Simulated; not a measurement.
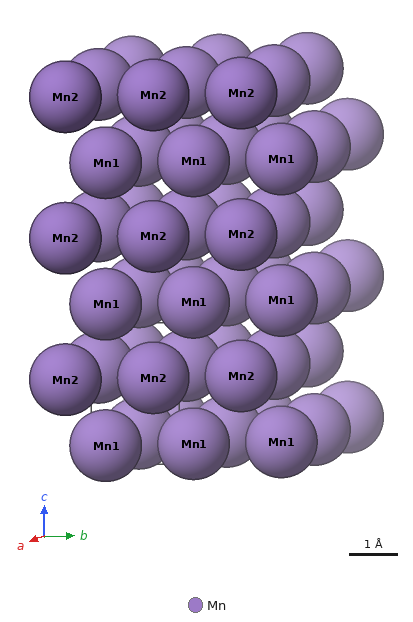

Fig. 1: The input geometry (spheres-only view of the cell of the calculation, repeated 3 × 3 × 3, seen slightly off an axis; atoms are numbered from 1 in the order of the input). An atom can appear more than once, as a periodic image.

Mn: geometry relaxation (part 1 of 2)

Mn (2 atoms in the cell), computed with DFT, LDA, PAW with the program's default frozen-core files, scalar-relativistic, spin-polarised.

Its volume is 0.45 times that of the source entry. It belongs to a series of runs on one base structure; here: shape and atoms relaxed at 0.45 of the volume. Figures and captions count atoms from 1; the log counts them from 0 in places.

## Input file
```yaml
crystal:
  lattice:
    - [1.863571636, 0.0, 0.0]
    - [-0.931785818, 1.6139003785, 0.0]
    - [0.0, 0.0, 3.0060283495]
  atoms:
    - { symbol: Mn, position: [0.3333333333, 0.6666666667, 0.25], spin: 3.0 }
    - { symbol: Mn, position: [0.6666666667, 0.3333333333, 0.75], spin: 3.0 }
magnetization:
  spin_polarized: true
kpoints:
  mp_grid: { grid: [20, 20, 11] }
scf:
  occupations: { method: fermi_dirac, width: 0.08 }
hamiltonian:
  xc: lda
  pseudopotentials: { kind: paw }
output:
  forces: true
  stress: true
  write_density: true
  write_potential: true
  elf: true
  volumetric_format: npy
relax:
  f_tol: 0.005
  max_steps: 30
  cell: { stress_tol: 0.64, fix: [volume] }
```

Run on 1 thread of Arm Neoverse V1, 112 GiB of memory available, shared host.

Launched with:
```bash
dft run input.yaml --threads 1 --pin off --max-ram 3072MiB --backend cpu --events-out ev --progress --plain --runs-dir out
```

## What the program printed
```
Engine: dft, aarch64-unknown-linux-gnu
Pseudopotentials: kind: paw
Pseudopotential: Mn, paw, valence charge 15, recommended cutoff 420 eV (normal), Mn.paw
Functional definition: SPW92
  exchange = slater_x
  correlation = pw_c
Crystal: 2 atoms, lattice volume = 9.041 Å³
Basis set: ecut = 420 eV, 161 PW (Γ)
Bands: 22, of which v1, the nominal top of the filled ones, is band 15 counted from 1 (14 counted from 0)
Symmetry: 24 space group operations
Space group: P63/mmc (ITA 194), of the structure as read, at distance tolerance 2.1e-5 Å
Magnetic group: BNS 194.263 (UNI 1493), of the structure as read, at distance tolerance 2.1e-5 Å
k-points: 264 of 4400
Non-local potential: Mn, projectors of the file, l = 0: 3, l = 1: 2, l = 2: 3, l = 3: 1
PAW form: soft (Blöchl's): semilocal exchange-correlation on the pseudo side does not see the compensation charge
PAW frozen core: Mn, regenerated for the run's functional, and the local potential with it (the file was generated under x = pbe(κ = 0.804, μ = 0.2195149727645171), c = pbe(β = 0.06672455060314922))
PAW one-centre angular grid: Mn, 590 points (default); XC on 64 Gauss nodes
Initial density: superposition of atomic densities (chi_scale 0.1, normalization cell)
Starting moments: Σ|m| = 6 μB on 2 of 2 sites
Initial wavefunctions: pseudopotential atomic-orbital guess
Functional: x = slater, c = lda
iter 1 solved again at ethr=1.44e-3 eV; its pass at ethr=3.10e-3 eV (dr2=4.33e-1 eV) is discarded
SCF iter   1: F=—  HF=-7590.887531 eV  |F-HF|=—  |Δ(HF+E_count)|=         —  Δρ=3.15e-1 (↑3.15e-1 ↓2.67e-1)  dr2=4.32e-1  dr2_m=6.81e0  M=2.520 μB ∫|m|=2.520 μB  β_m=0.30  ethr=1.44e-3  ⟨swp⟩=1.0  Hψ=65628  notcnv=0
Mixer restart at iter 1: flushing history
preconditioner: auto → none  [metal: Δε(μ)=0.003 eV  Ē_g=17.873 eV  σ=0.080 eV  W_gap=0.01  n_scr=2 (ndim 8)  ℏωp=46.2 eV  f_vac=0.000  D(μ)=1.39/eV (n_scr^D=22)  sad-step TF]
SCF iter   2: F=—  HF=-7614.515529 eV  |F-HF|=—  |Δ(HF+E_count)|=    2.36e1  Δρ=2.41e-1 (↑2.41e-1 ↓2.28e-1)  dr2=7.56e-2  dr2_m=4.49e0  M=2.190 μB ∫|m|=2.190 μB  β_m=0.64  ethr=1.44e-3  ⟨swp⟩=3.9  Hψ=22142  notcnv=0  defer=29
SCF iter   3: F=—  HF=-7659.136836 eV  |F-HF|=—  |Δ(HF+E_count)|=         —  Δρ=1.49e-1 (↑1.49e-1 ↓9.76e-2)  dr2=1.89e-1  dr2_m=1.22e0  M=0.152 μB ∫|m|=0.152 μB  β_m=0.65  ethr=2.52e-4  ⟨swp⟩=6.6  Hψ=37303  notcnv=0  defer=61
Mixer restart at iter 3: flushing history
SCF iter   4: F=—  HF=-7659.342510 eV  |F-HF|=—  |Δ(HF+E_count)|=   2.06e-1  Δρ=7.16e-2 (↑3.50e-2 ↓7.16e-2)  dr2=1.01e-1  dr2_m=2.12e-1  M=0.066 μB ∫|m|=0.066 μB  β_m=0.78  ethr=2.52e-4  ⟨swp⟩=7.1  Hψ=36416  notcnv=0  defer=490
SCF iter   5: F=—  HF=-7659.345137 eV  |F-HF|=—  |Δ(HF+E_count)|=   2.63e-3  Δρ=3.61e-2 (↑3.61e-2 ↓1.95e-2)  dr2=1.17e-1  dr2_m=9.88e-3  M=0.015 μB ∫|m|=0.015 μB  β_m=0.68  ethr=2.52e-4  ⟨swp⟩=5.7  Hψ=31621  notcnv=0  defer=930
SCF iter   6: F=—  HF=-7659.297092 eV  |F-HF|=—  |Δ(HF+E_count)|=   4.80e-2  Δρ=1.26e-3 (↑1.26e-3 ↓7.40e-4)  dr2=1.43e-4  dr2_m=1.17e-5  M=0.001 μB ∫|m|=0.001 μB  β_m=0.84  ethr=2.52e-4  ⟨swp⟩=7.1  Hψ=29067  notcnv=0  defer=954
SCF iter   7: F=—  HF=-7659.298093 eV  |F-HF|=—  |Δ(HF+E_count)|=   1.00e-3  Δρ=8.99e-4 (↑8.00e-4 ↓8.99e-4)  dr2=1.14e-4  dr2_m=2.29e-7  M=-0.000 μB ∫|m|=0.000 μB  β_m=0.70  ethr=4.78e-7  ⟨swp⟩=5.0  Hψ=29338  notcnv=0  defer=875
SCF iter   8: F=—  HF=-7659.298060 eV  |F-HF|=—  |Δ(HF+E_count)|=   3.27e-5  Δρ=4.88e-4 (↑4.21e-4 ↓4.88e-4)  dr2=3.27e-5  dr2_m=1.07e-7  M=-0.000 μB ∫|m|=0.000 μB  β_m=0.85  ethr=3.81e-7  ⟨swp⟩=1.7  Hψ=13045  notcnv=0  defer=873
SCF iter   9: F=—  HF=-7659.298049 eV  |F-HF|=—  |Δ(HF+E_count)|=   1.08e-5  Δρ=8.59e-5 (↑7.50e-5 ↓8.59e-5)  dr2=1.02e-6  dr2_m=2.92e-9  M=-0.000 μB ∫|m|=0.000 μB  β_m=0.84  ethr=1.09e-7  ⟨swp⟩=3.3  Hψ=19697  notcnv=0  defer=873
SCF iter  10: F=—  HF=-7659.298049 eV  |F-HF|=—  |Δ(HF+E_count)|=   1.50e-7  Δρ=3.83e-6 (↑3.14e-6 ↓3.83e-6)  dr2=1.73e-9  dr2_m=2.44e-11  M=-0.000 μB ∫|m|=0.000 μB  β_m=0.87  ethr=3.39e-9  ⟨swp⟩=4.0  Hψ=23145  notcnv=0  defer=873
SCF iter  11: F=-7659.298049 eV  HF=-7659.298049 eV  |F-HF|=4.37e-11  |Δ(HF+E_count)|=   1.46e-8  Δρ=7.11e-7 (↑7.11e-7 ↓4.42e-7)  dr2=5.34e-11  dr2_m=2.03e-12  M=-0.000 μB ∫|m|=0.000 μB  ethr=5.77e-12  ⟨swp⟩=16.2  Hψ=116513  notcnv=0
WARN: the starting moments were not kept: the SCF closed with an absolute magnetisation of 4.1e-7 μB, where they sum to 6 μB in size (2 sites). That is at most 0.1 of that sum. Measured as dr2_m measures the in/out step, that magnetisation stands 7.8e-14 eV from none, at or under the dr2_threshold of 1.0e-7 eV: it is no larger than a step whose dr2_m would equal this threshold. The system may hold no moment; this SCF shows only that its start led to no more than that. To try another start: raise the starting moments (crystal.atoms[].spin, magnetization.per_species, magnetization.initial_magnetization, or on a non-collinear deck that types none of these the spinor_matrix: blocks that start its atoms; where the total moment is fixed, keep their sum and leave initial_magnetization as it is; typed ones take the place of any that the run laid by itself, positive ones on a crystal's lanthanoids without a Hubbard term where scf.initial_density.shell_occupations: [] is typed) or, if the notice of its spin-set hold's release reads "site moments contracting" or "site moments show no strong build", lengthen the hold (scf.mixing.spin_hold: { on: { confirm: 4 } }). Each may lead to a state that holds a moment. A second SCF, from the converged charge density, with the starting moments and any scf.initial_density.shell_occupations laid on it anew, would have followed, and was not run: the deck does not ask for one (magnetization.retry_lost_moments is false, the default). To let it run, set magnetization.retry_lost_moments: true and run the deck again, where that key's refused combinations let it; where memory then withholds it, that run's warning says so.
SCF 1 converged in 11 iterations: F = -7659.298049 eV  dr2 = 5.34e-11
  Residual-converged pass: ⟨swp⟩=1.2  Hψ=13955  notcnv=0  max |occ|·‖R‖ = 7.1e-9 eV (tolerance 1.0e-8 eV)  dr2=5.34e-11  dr2_m=2.03e-12  dr2_onsite=1.56e-11  max |Δocc| = 2.3e-10
  greatest PAW one-centre occupation: 1.023 electrons in one spin orbital (limit 2), on the Mn atom at site 1 (counted from 0), in its partial waves of l = 1
relax step   1: F+E_penalty+E_count = -7659.29804901 eV  Δ(F+E_penalty+E_count) = +0.000e0 eV  max|allowed force component| = 3.886e-16 eV/Å  Δτ_max = 0.0000 Å  P = +1298.818 GPa  Ω = 9.041 Å³  fix = [volume]  reactions: volume +1298.818 GPa  (11 SCF iters, accepted)
Initial density: handed on by an earlier stage of this run
Starting moments: Σ|m| = 6 μB on 2 of 2 sites; this step starts from the density that it was given
Initial wavefunctions: those handed on with the density
iter 1 solved again at ethr=1.24e-8 eV; its pass at ethr=3.10e-3 eV (dr2=3.72e-6 eV) is discarded
SCF iter   1: F=—  HF=-7659.299611 eV  |F-HF|=—  |Δ(HF+E_count)|=         —  Δρ=8.91e-4 (↑7.11e-4 ↓8.91e-4)  dr2=3.29e-6  dr2_m=5.15e-5  M=0.000 μB ∫|m|=0.001 μB  β_m=0.65  ethr=1.24e-8  ⟨swp⟩=3.6  Hψ=68555  notcnv=0
preconditioner: auto → none  [metal: Δε(μ)=0.020 eV  Ē_g=38.290 eV  σ=0.080 eV  W_gap=0.06  n_scr=2 (ndim 8)  ℏωp=63.0 eV  f_vac=0.000  D(μ)=1.04/eV (n_scr^D=22)]
SCF iter   2: F=—  HF=-7659.299640 eV  |F-HF|=—  |Δ(HF+E_count)|=   2.94e-5  Δρ=3.62e-4 (↑2.59e-4 ↓3.62e-4)  dr2=4.85e-7  dr2_m=7.81e-6  M=0.000 μB ∫|m|=0.000 μB  β_m=0.65  ethr=1.10e-8  ⟨swp⟩=2.1  Hψ=18429  notcnv=0
SCF iter   3: F=—  HF=-7659.299646 eV  |F-HF|=—  |Δ(HF+E_count)|=   6.16e-6  Δρ=2.06e-5 (↑1.87e-5 ↓2.06e-5)  dr2=3.78e-8  dr2_m=8.48e-9  M=0.000 μB ∫|m|=0.000 μB  β_m=0.67  ethr=1.62e-9  ⟨swp⟩=2.5  Hψ=19660  notcnv=0
iter 4 did not close the SCF: its close was put off for a magnetic moment that had not settled (scf_convergence_deferred on its scf_iter line)
SCF iter   4: F=-7659.299646 eV  HF=-7659.299646 eV  |F-HF|=6.81e-9  |Δ(HF+E_count)|=   3.33e-8  Δρ=8.69e-6 (↑8.69e-6 ↓5.72e-6)  dr2=5.32e-9  dr2_m=1.13e-9  M=0.000 μB ∫|m|=0.000 μB  β_m=0.65  ethr=1.26e-10  ⟨swp⟩=12.6  Hψ=96296  notcnv=0
iter 5 did not close the SCF: its close was put off for a magnetic moment that had not settled (scf_convergence_deferred on its scf_iter line)
SCF iter   5: F=-7659.299646 eV  HF=-7659.299646 eV  |F-HF|=1.66e-10  |Δ(HF+E_count)|=   2.59e-9  Δρ=1.67e-6 (↑1.67e-6 ↓1.28e-6)  dr2=8.16e-11  dr2_m=8.56e-11  M=0.000 μB ∫|m|=0.000 μB  β_m=0.74  ethr=1.77e-11  ⟨swp⟩=10.0  Hψ=82840  notcnv=0
SCF iter   6: F=-7659.299646 eV  HF=-7659.299646 eV  |F-HF|=1.82e-11  |Δ(HF+E_count)|=  4.09e-11  Δρ=3.01e-7 (↑3.01e-7 ↓2.46e-7)  dr2=4.02e-12  dr2_m=1.14e-12  M=0.000 μB ∫|m|=0.000 μB  ethr=1.00e-12  ⟨swp⟩=8.4  Hψ=73186  notcnv=0
the starting moments were not kept: the SCF closed with an absolute magnetisation of 3.3e-7 μB, where they sum to 6 μB in size (2 sites). That is at most 0.1 of that sum. Measured as dr2_m measures the in/out step, that magnetisation stands 7.3e-14 eV from none, at or under the dr2_threshold of 2.0e-7 eV: it is no larger than a step whose dr2_m would equal this threshold.
SCF 2 converged in 6 iterations: F = -7659.299646 eV  dr2 = 4.02e-12
  Residual-converged pass: ⟨swp⟩=1.0  Hψ=13742  notcnv=0  max |occ|·‖R‖ = 7.1e-9 eV (tolerance 1.0e-8 eV)  dr2=4.02e-12  dr2_m=1.14e-12  dr2_onsite=4.84e-11  max |Δocc| = 1.9e-12
  greatest PAW one-centre occupation: 1.024 electrons in one spin orbital (limit 2), on the Mn atom at site 1 (counted from 0), in its partial waves of l = 1
relax step   2: F+E_penalty+E_count = -7659.29964626 eV  Δ(F+E_penalty+E_count) = -1.597e-3 eV  max|allowed force component| = 7.401e-17 eV/Å  Δτ_max = 0.0000 Å  P = +1298.900 GPa  Ω = 9.041 Å³  energy of the carried Pulay correction = +6.551e-6 eV  fix = [volume]  reactions: volume +1298.900 GPa  (6 SCF iters, dr2 threshold 2.00e-7 eV, accepted)
Basis set: ecut = 420 eV, 185 PW (Γ)
iter 1 solved again at ethr=2.05e-8 eV; its pass at ethr=3.10e-3 eV (dr2=6.14e-6 eV) is discarded
SCF iter   1: F=—  HF=-7659.300327 eV  |F-HF|=—  |Δ(HF+E_count)|=         —  Δρ=1.14e-3 (↑9.13e-4 ↓1.14e-3)  dr2=5.35e-6  dr2_m=8.51e-5  M=0.000 μB ∫|m|=0.001 μB  β_m=0.65  ethr=2.05e-8  ⟨swp⟩=3.4  Hψ=67031  notcnv=0
preconditioner: auto → none  [metal: Δε(μ)=0.004 eV  Ē_g=38.288 eV  σ=0.080 eV  W_gap=0.01  n_scr=2 (ndim 8)  ℏωp=63.0 eV  f_vac=0.000  D(μ)=1.02/eV (n_scr^D=22)]
SCF iter   2: F=—  HF=-7659.300375 eV  |F-HF|=—  |Δ(HF+E_count)|=   4.87e-5  Δρ=4.65e-4 (↑3.33e-4 ↓4.65e-4)  dr2=8.01e-7  dr2_m=1.29e-5  M=0.000 μB ∫|m|=0.000 μB  β_m=0.65  ethr=1.78e-8  ⟨swp⟩=2.2  Hψ=18743  notcnv=0
SCF iter   3: F=—  HF=-7659.300386 eV  |F-HF|=—  |Δ(HF+E_count)|=   1.05e-5  Δρ=3.35e-5 (↑2.89e-5 ↓3.35e-5)  dr2=1.14e-7  dr2_m=1.56e-8  M=0.000 μB ∫|m|=0.000 μB  β_m=0.63  ethr=2.67e-9  ⟨swp⟩=2.4  Hψ=19478  notcnv=0
iter 4 did not close the SCF: its close was put off for a magnetic moment that had not settled (scf_convergence_deferred on its scf_iter line)
SCF iter   4: F=-7659.300386 eV  HF=-7659.300386 eV  |F-HF|=7.28e-9  |Δ(HF+E_count)|=   3.99e-8  Δρ=1.20e-5 (↑1.20e-5 ↓6.88e-6)  dr2=5.96e-9  dr2_m=2.93e-9  M=0.000 μB ∫|m|=0.000 μB  β_m=0.67  ethr=3.81e-10  ⟨swp⟩=13.2  Hψ=98549  notcnv=0
iter 5 did not close the SCF: its close was put off for a magnetic moment that had not settled (scf_convergence_deferred on its scf_iter line)
SCF iter   5: F=-7659.300386 eV  HF=-7659.300386 eV  |F-HF|=7.83e-10  |Δ(HF+E_count)|=   2.08e-9  Δρ=3.72e-6 (↑3.72e-6 ↓2.75e-6)  dr2=4.85e-10  dr2_m=2.87e-10  M=0.000 μB ∫|m|=0.000 μB  β_m=0.76  ethr=1.99e-11  ⟨swp⟩=9.8  Hψ=80985  notcnv=0
SCF iter   6: F=-7659.300386 eV  HF=-7659.300386 eV  |F-HF|=5.09e-11  |Δ(HF+E_count)|=  3.20e-10  Δρ=6.36e-7 (↑6.36e-7 ↓4.62e-7)  dr2=1.47e-11  dr2_m=5.51e-12  M=0.000 μB ∫|m|=0.000 μB  ethr=1.62e-12  ⟨swp⟩=9.0  Hψ=76340  notcnv=0
the starting moments were not kept: the SCF closed with an absolute magnetisation of 7.1e-7 μB, where they sum to 6 μB in size (2 sites). That is at most 0.1 of that sum. Measured as dr2_m measures the in/out step, that magnetisation stands 3.3e-13 eV from none, at or under the dr2_threshold of 2.0e-7 eV: it is no larger than a step whose dr2_m would equal this threshold.
SCF 3 converged in 6 iterations: F = -7659.300386 eV  dr2 = 1.47e-11
relax step   3: F+E_penalty+E_count = -7659.30038594 eV  Δ(F+E_penalty+E_count) = -7.397e-4 eV  max|allowed force component| = 3.701e-16 eV/Å  Δτ_max = 0.0000 Å  P = +1299.023 GPa  Ω = 9.041 Å³  energy of the carried Pulay correction = +1.495e-5 eV  fix = [volume]  reactions: volume +1299.023 GPa  (6 SCF iters, dr2 threshold 2.00e-7 eV, accepted)
Initial wavefunctions: pseudopotential atomic-orbital guess (no wavefunctions were taken with the density)
iter 1 solved again at ethr=2.01e-9 eV; its pass at ethr=3.10e-3 eV (dr2=6.02e-7 eV) is discarded
```

Time and hardware: the run behind this (2 atoms in its input) needed 63 s of wall time on one thread of Arm Neoverse V1. The machine was shared, and the program was a development build.
